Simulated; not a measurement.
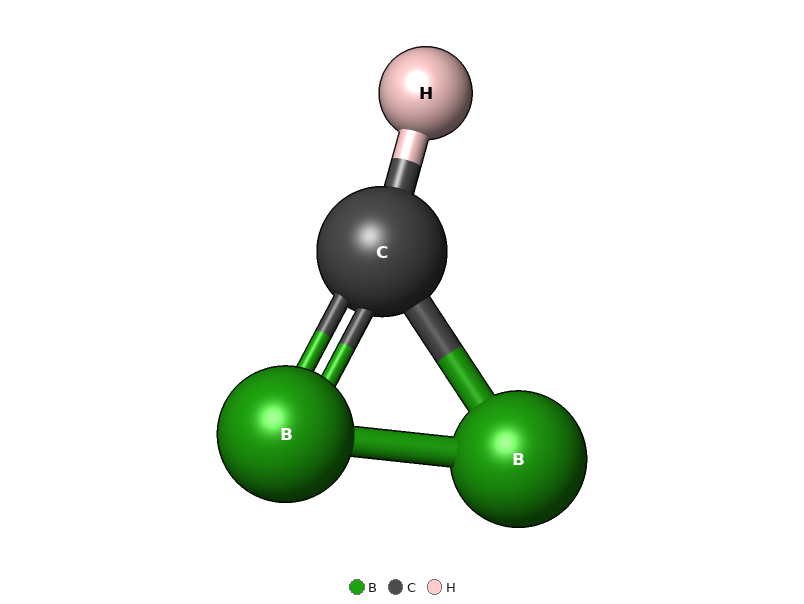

The species is neutral and a spin doublet. Computed geometry: PBE0-D4/def2-TZVP optimisation. No frequency run is at hand to confirm it as a minimum. Level of theory: UHF-CCSD(T), frozen core/def2-TZVPP.

Computed properties:

The species is CHB₂ (`[B]1B=C1`).
- ⟨S²⟩ of the determinant: 1.169
- T1 diagnostic: 0.066

The determinant isn't a pure spin state (⟨S²⟩ up to 1.17).

Run time: the CCSD(T)/def2-TZVPP run behind this (4 atoms in its input) took 9.5 s of wall time on 2 threads of Arm Neoverse V1. The host was shared, and the program was a development build.
